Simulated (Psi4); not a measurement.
**Single-point calculation of CHClI (charge −1)**

CHClI, charge −1, computed with wB97X-3c/vDZP, UKS, core potentials vDZP (Psi4 1.11).

The geometry is that of the parent species in another charge or spin state. The geometry comes from this level: PBE0-D4/def2-TZVP.

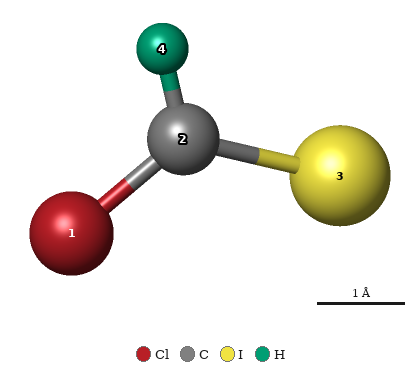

**Figure 1.** The structure as given in the input (ball-and-stick view, seen at a tilt; atoms are numbered from 1 in the order of the input).

### The input (run.py)
```python
import psi4

psi4.set_memory('1600 MB')
psi4.set_num_threads(1)
psi4.set_output_file('run.log', False)

m = psi4.geometry("""
-1 1
Cl
C 1 1.686187
I 2 2.044471 1 121.33628
H 2 1.080549 1 117.18093 3 157.71685
""")

psi4.set_options({
    'reference': 'uks',
})

e_tot, wfn = psi4.energy("WB97X-3C", return_wfn=True)
print('E =', round(e_tot, 9))
```

Hardware: 1 thread of Intel Xeon @ 2.50GHz (Skylake/Cascade Lake), 64 GiB of memory available, shared host.

Launch command:
```bash
python run.py
```

### What the program printed
```
h
    h
    h

    -----------------------------------------------------------------------

    Memory:     1.5 GiB
    Threads:    1
                ecpint, einsums, f̶o̶r̶t̶e̶, gauxc, gcp, g̶d̶m̶a̶, geometric, g̶p̶u̶_̶d̶f̶c̶c̶,
                i̶n̶t̶e̶g̶r̶a̶t̶o̶r̶x̶x̶, i̶p̶i̶, libefp, m̶d̶i̶, m̶p̶2̶d̶, m̶r̶c̶c̶, ooo,
                o̶p̶e̶n̶f̶e̶r̶m̶i̶o̶n̶p̶s̶i̶4̶, pcmsolver, p̶s̶i̶4̶f̶o̶c̶k̶c̶i̶, p̶s̶i̶x̶a̶s̶,
                p̶y̶e̶i̶n̶s̶u̶m̶s̶, r̶e̶s̶p̶, s̶i̶m̶i̶n̶t̶, s̶n̶s̶m̶p̶2̶,
                v̶2̶r̶d̶m̶_̶c̶a̶s̶s̶c̶f̶

   => Loading Basis Set <=

    Name: VDZP
    Role: ORBITAL
    Keyword: BASIS

    !!!  WARNING: ECP capability is in beta. Please check occupations closely.  !!!

   => WB97X3C: Empirical Dispersion <=

        a1 =       0.246400
        a2 =       4.737000
       alp =      16.000000
        s6 =       1.000000
        s8 =       0.000000
        s9 =       1.000000
        ga =       3.000000
        gc =       2.000000
        wf =       6.000000

         ---------------------------------------------------------
                                   SCF
                              UKS Reference
                        1 Threads,   1525 MiB Core
         ---------------------------------------------------------

  ==> Geometry <==

    Molecular point group: c1
    Full point group: C1

    Geometry (in Angstrom), charge = -1, multiplicity = 1:

       Center              X                  Y                   Z               Mass
    ------------   -----------------  -----------------  -----------------  -----------------
         CL          -0.002100467884     1.262055384275    -2.123422932656    34.968852682000
         C           -0.002100467884     1.262055384275    -0.437235932656    12.000000000000
         I           -0.002100467884    -0.484188010505     0.626011769447   126.904471900000
         H            0.362379701366     2.151494836494     0.056360874932     1.007825032230

  Running in c1 symmetry.

  Rotational constants: A =      1.39311  B =      0.05490  C =      0.05285 [cm^-1]
  Rotational constants: A =  41764.28181  B =   1645.87569  C =   1584.42546 [MHz]
  Nuclear repulsion =   28.870678755333525

  Charge       = -1
  Multiplicity = 1
  Electrons    = 20
  Nalpha       = 10
  Nbeta        = 10

  ==> Algorithm <==

  SCF Algorithm Type is DF.
  DIIS enabled.
  MOM disabled.
  Fractional occupation disabled.
  Guess Type is SAD.
  Energy threshold   = 1.00e-06
  Density threshold  = 1.00e-06
  Integral threshold = 1.00e-12

  ==> Primary Basis <==

  Basis Set: VDZP
    Blend: VDZP
    Number of shells: 18
    Number of basis functions: 44
    Number of Cartesian functions: 47
    Spherical Harmonics?: true
    Max angular momentum: 2

  Core potential: VDZP
    Number of shells: 13
    Number of ECP primitives: 18
    Number of ECP core electrons: 58
    Max angular momentum: 4

  ==> DFT Potential <==

   => LibXC <=

    Version 7.1.2

   => Composite Functional: WB97X3C <=

    Deriv               =              1
    GGA                 =           TRUE
    Meta                =          FALSE

    Exchange Hybrid     =           TRUE
    MP2 Hybrid          =          FALSE

   => Exchange-Correlation Functionals <=

    1.0000   wB97X-V range-separated functional

   => Exact (HF) Exchange <=

    0.8330            HF,LR [omega = 0.3000]
    0.1670               HF

   => LibXC Density Thresholds  <==

    XC_HYB_GGA_XC_WB97X_V:  1.00E-14

   => Molecular Quadrature <=

    Radial Scheme          =       TREUTLER
    Pruning Scheme         =           NONE
    Nuclear Scheme         =       TREUTLER

    Blocking Scheme        =         OCTREE
    BS radius alpha        =              1
    Pruning alpha          =              1
    Radial Points          =             75
    Spherical Points       =            302
    Total Points           =          86309
    Total Blocks           =            719
    Max Points             =            256
    Max Functions          =             44
    Weights Tolerance      =       1.00E-15

   => Loading Basis Set <=

    Name: (VDZP AUX)
    Role: JKFIT
    Keyword: DF_BASIS_SCF

  ==> Integral Setup <==

  DFHelper Memory: AOs need 0.021 GiB; user supplied 1.008 GiB.
  SCF_SUBTYPE=INCORE selected. In-core MEM_DF algorithm will be used.
  Using in-core AOs.

  ==> MemDFJK: Density-Fitted J/K Matrices <==

    J tasked:                   Yes
    K tasked:                   Yes
    wK tasked:                  Yes
    Omega:                3.000E-01
    Memory [MiB]:              1032
    Algorithm:                 Core
    Schwarz Cutoff:           1E-12
    Mask sparsity (%):       0.0000
    Fitting Condition:        1E-10

   => Auxiliary Basis Set <=

  Basis Set: (VDZP AUX)
    Blend: DEF2-UNIVERSAL-JKFIT
    Number of shells: 115
    Number of basis functions: 439
    Number of Cartesian functions: 573
    Spherical Harmonics?: true
    Max angular momentum: 5

  Cached 100.0% of DFT collocation blocks in 0.109 [GiB].

  Minimum eigenvalue in the overlap matrix is 7.2166827834E-03.
  Reciprocal condition number of the overlap matrix is 1.5173245872E-03.
    Using symmetric orthogonalization.

  ==> Pre-Iterations <==

  SCF Guess: Superposition of Atomic Densities via on-the-fly atomic UHF (no occupation information).

   -------------------------
    Irrep   Nso     Nmo
   -------------------------
     A         44      44
   -------------------------
    Total      44      44
   -------------------------

  ==> Iterations <==

                           Total Energy        Delta E     RMS |[F,P]|

   @DF-UKS iter SAD:   -30.75602354265565   -3.07560e+01   0.00000e+00
   @DF-UKS iter   1:   -32.35783034990053   -1.60181e+00   1.56495e-02 ADIIS/DIIS
   @DF-UKS iter   2:   -32.41694135900929   -5.91110e-02   1.49748e-02 ADIIS/DIIS
   @DF-UKS iter   3:   -32.68748060159562   -2.70539e-01   1.22646e-03 ADIIS/DIIS
   @DF-UKS iter   4:   -32.68970114563766   -2.22054e-03   3.20281e-04 ADIIS/DIIS
   @DF-UKS iter   5:   -32.68991793771614   -2.16792e-04   8.22721e-05 DIIS
   @DF-UKS iter   6:   -32.68993962330715   -2.16856e-05   2.37883e-05 DIIS
   @DF-UKS iter   7:   -32.68994338952687   -3.76622e-06   1.01972e-05 DIIS
   @DF-UKS iter   8:   -32.68994452054123   -1.13101e-06   5.35591e-06 DIIS
   @DF-UKS iter   9:   -32.68994492701156   -4.06470e-07   1.93372e-06 DIIS
   @DF-UKS iter  10:   -32.68994497227053   -4.52590e-08   5.22462e-07 DIIS
  Energy and wave function converged.

  ==> Post-Iterations <==

   Electrons on quadrature grid:
      Nalpha   =   10.0000005434 ; deviation = 5.434e-07
      Nbeta    =   10.0000005434 ; deviation = 5.434e-07
      Ntotal   =   20.0000010868 ; deviation = 1.087e-06

   @Spin Contamination Metric:  -3.907985047E-14
   @S^2 Expected:                0.000000000E+00
   @S^2 Observed:               -3.907985047E-14
   @S   Expected:                0.000000000E+00
   @S   Observed:                0.000000000E+00

    Orbital Energies [Eh]
    ---------------------

    Alpha Occupied:

       1A     -0.798447     2A     -0.653893     3A     -0.498376
       4A     -0.341626     5A     -0.298977     6A     -0.265838
       7A     -0.201960     8A     -0.186143     9A     -0.174710
      10A     -0.029194

    Alpha Virtual:

      11A      0.245330    12A      0.270515    13A      0.342831
      14A      0.448163    15A      0.451132    16A      0.470543
      17A      0.530985    18A      0.538730    19A      0.542045
      20A      0.583072    21A      0.613550    22A      0.621055
      23A      0.638217    24A      0.657927    25A      0.691364
      26A      0.741414    27A      0.788724    28A      0.803631
      29A      0.825874    30A      0.894813    31A      0.917881
      32A      1.094949    33A      1.130769    34A      1.275521
      35A      1.503166    36A      1.596377    37A      1.848903
      38A      2.074789    39A      2.217669    40A      2.294054
      41A      2.518168    42A      2.646403    43A      4.560078
      44A      9.983310

    Beta Occupied:

       1A     -0.798447     2A     -0.653893     3A     -0.498376
       4A     -0.341626     5A     -0.298977     6A     -0.265838
       7A     -0.201960     8A     -0.186143     9A     -0.174710
      10A     -0.029194

    Beta Virtual:

      11A      0.245330    12A      0.270515    13A      0.342831
      14A      0.448163    15A      0.451132    16A      0.470543
      17A      0.530985    18A      0.538730    19A      0.542045
      20A      0.583072    21A      0.613550    22A      0.621055
      23A      0.638217    24A      0.657927    25A      0.691364
      26A      0.741414    27A      0.788724    28A      0.803631
      29A      0.825874    30A      0.894813    31A      0.917881
      32A      1.094949    33A      1.130769    34A      1.275521
      35A      1.503166    36A      1.596377    37A      1.848903
      38A      2.074789    39A      2.217669    40A      2.294054
      41A      2.518168    42A      2.646403    43A      4.560078
      44A      9.983310

    Final Occupation by Irrep:
              A
    DOCC [    10 ]
    SOCC [     0 ]
    NA   [    10 ]
    NB   [    10 ]

  @DF-UKS Final Energy:   -32.68994497227053

   => Energetics <=

    Nuclear Repulsion Energy =             28.8706787553335253
    One-Electron Energy =                -113.9872975954075827
    Two-Electron Energy =                  56.3903823844241145
    DFT Exchange-Correlation Energy =      -3.9588107951137448
    Empirical Dispersion Energy =          -0.0048977215068505
    VV10 Nonlocal Energy =                  0.0000000000000000
    Total Energy =                        -32.6899449722705313

  UHF NO Occupations:
  HONO-2 :    8  A 2.0000000
  HONO-1 :    9  A 2.0000000
  HONO-0 :   10  A 2.0000000
  LUNO+0 :   11  A 0.0000000
  LUNO+1 :   12  A 0.0000000
  LUNO+2 :   13  A 0.0000000
  LUNO+3 :   14  A 0.0000000

Computation Completed

Properties will be evaluated at   0.000000,   0.000000,   0.000000 [a0]

Properties computed using the SCF density matrix

 Multipole Moments:

 ------------------------------------------------------------------------------------
     Multipole            Electronic (a.u.)      Nuclear  (a.u.)        Total (a.u.)
 ------------------------------------------------------------------------------------

 L = 1.  Multiply by 2.5417464519 to convert [e a0] to [Debye]
 Dipole X            :         -0.4155355            0.6133508            0.1978153
 Dipole Y            :        -25.0412402           23.8951862           -1.1460540
 Dipole Z            :         24.0270830          -23.0063970            1.0206860
 Magnitude           :                                                    1.5473754

 ------------------------------------------------------------------------------------

	total time  =          6 seconds =       0.10 minutes
```

### Standard output
```
E = -32.689944972
```

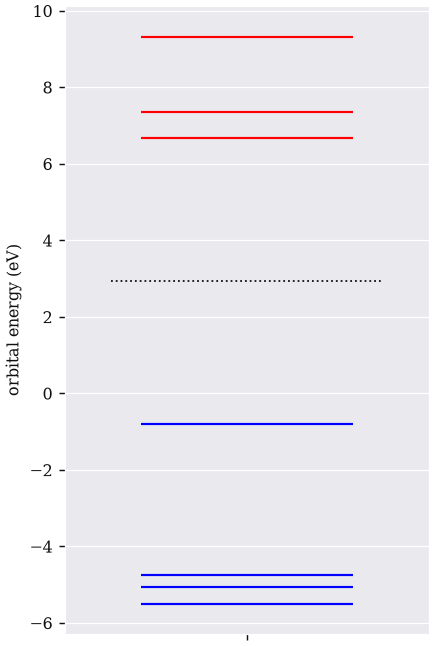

**Figure 2.** Orbital energies near the frontier; the dotted line parts filled from empty levels, and levels within 0.02 eV of each other stand side by side. Highest filled −0.79 eV, lowest empty 6.68 eV, 7.47 eV apart.

### Key numbers

| quantity | value |
| --- | --- |
| outcome | converged |
| total energy | −32.689945 hartree |
| dispersion energy | −0.004898 hartree |
| basis functions | 44 |
| HOMO | −0.79 eV |
| LUMO | 6.68 eV |
| wall time | 7.2 s |
| peak memory | 0.34 GiB |
